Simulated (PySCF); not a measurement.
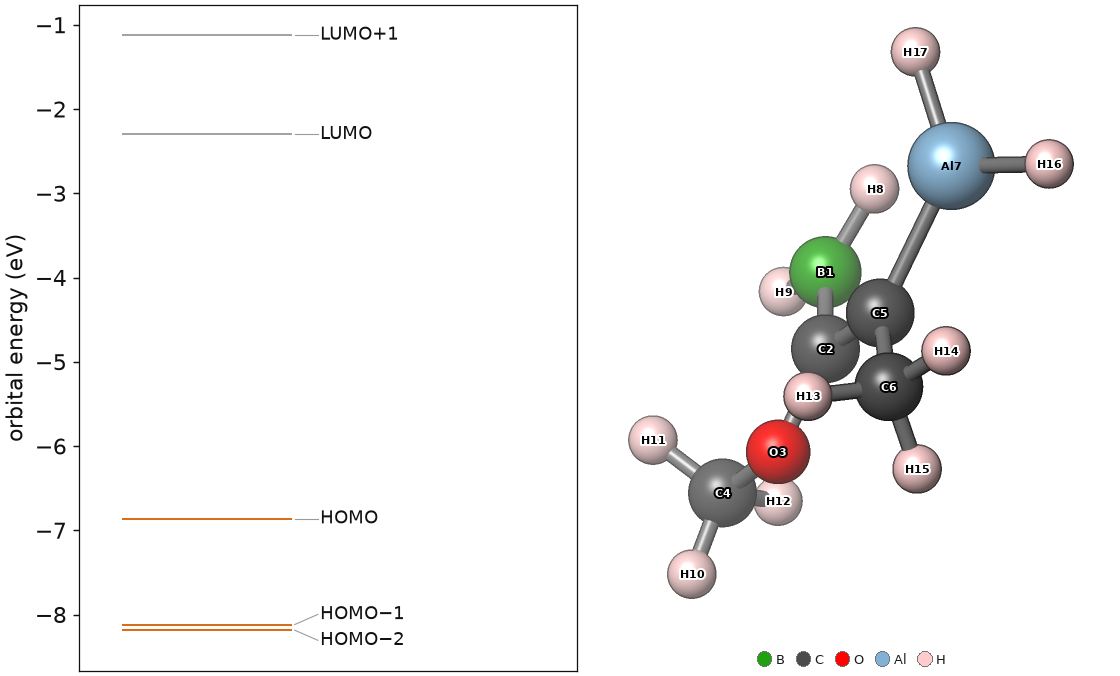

C₄H₁₀AlBO, SMILES B/C(OC)=[C](/C)[AlH2], singlet. Kohn-Sham orbital energies near the frontier, PBE0/def2-SVPD in PySCF, at a GFN2-xTB geometry (no frequency check), isolated molecule; empty levels in grey, levels within 0.03 eV side by side.

### Where do the frontier orbitals lie?

HOMO at −6.86 eV, LUMO at −2.30 eV, 4.56 eV apart.

### List the levels with the atoms that carry most of them (a dash for levels above zero or within 0.03 eV of another, where shares mean little).

```csv
orbital,energy (eV),Löwdin shares
LUMO+1,−1.12,"Al7 45 %, B1 12 %, C5 10 %"
LUMO,−2.30,"B1 29 %, C5 21 %, C2 14 %"
HOMO,−6.86,"O3 27 %, C5 25 %, C2 19 %"
HOMO−1,−8.12,"C5 29 %, Al7 22 %, H16 17 %"
HOMO−2,−8.18,"Al7 32 %, H17 30 %, H16 14 %"
```

Known limits of this run: the tight-binding geometry is rougher than a DFT one and adds to the error; one conformer of a flexible molecule; empty levels above zero depend strongly on the basis.

Cost: the TDDFT PBE0/def2-SVPD run behind this (17 atoms in its input) took 99 s of wall time on one thread of Intel Xeon at 2.5 GHz, with a peak memory of 0.88 GiB. The host was shared with other jobs, which can slow a run.
